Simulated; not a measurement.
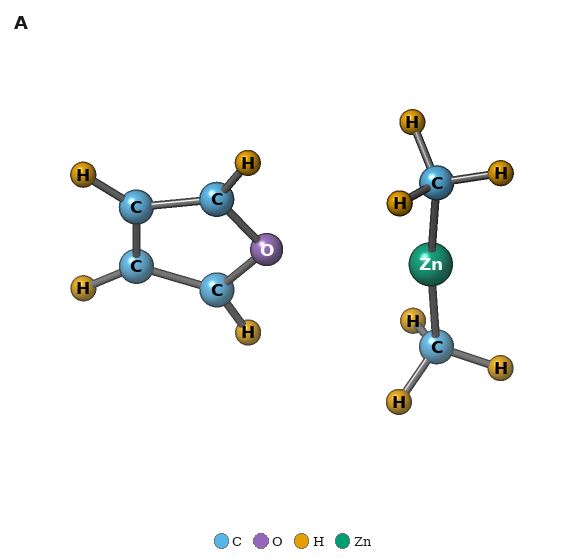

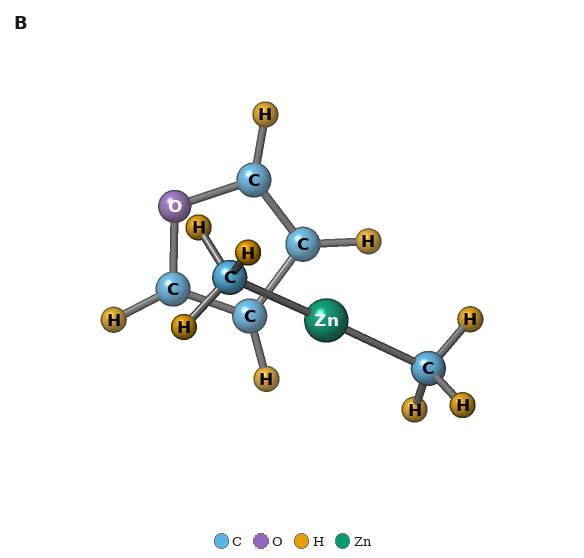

2 stationary structures of one formula. Geometries: PBE0-D4/def2-TZVP. Electronic energies: ωB97M-V/def2-TZVPPD, without zero-point energy. No frequency run is at hand to confirm each as a minimum.

Are they conformers, stereoisomers or constitutional isomers?

Answer. They are conformers of C6H10OZn: `[CH3][Zn][CH3].c1ccoc1`.

Rank them by energy, lowest first.

Answer. B is lowest; A lies 0.011 eV above it.

Time and hardware: of two timed runs behind this (wB97M-V/def2-TZVPPD), the shorter needed 3.2 s of wall time and the longer 4.5 s, on one NVIDIA H100 GPU, with 4 threads (processor not recorded). Some shared GPUs; development build.
